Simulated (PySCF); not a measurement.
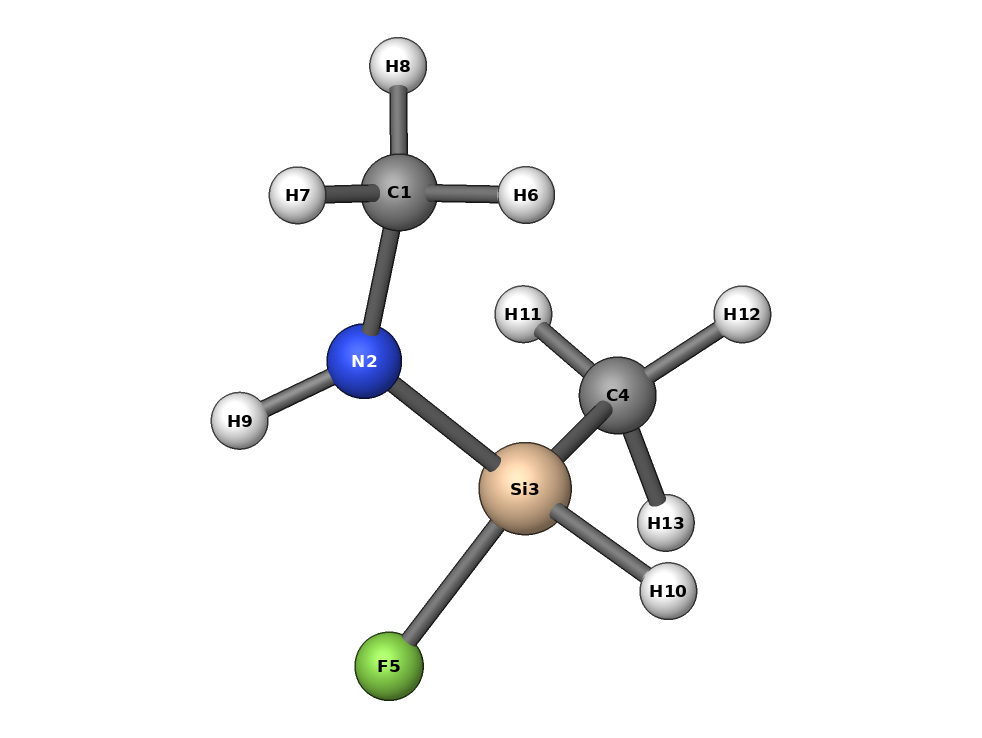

The questions are on isotropic NMR shieldings of the C atoms. Geometry: a frame of a GFN2-xTB molecular-dynamics simulation, not a minimum. Method: GIAO PBE0/pcSseg-1 NMR shielding, non-relativistic, gas phase (PySCF 2.14.0).

List the isotropic NMR shieldings of the C atoms.

```json
{"atom": "C1", "σ (ppm)": "159.6"}
{"atom": "C4", "σ (ppm)": "178.5"}
```

The PBE0/pcSseg-1 NMR shielding run behind this (13 atoms in its input) took 26 s on one thread (processor not recorded).
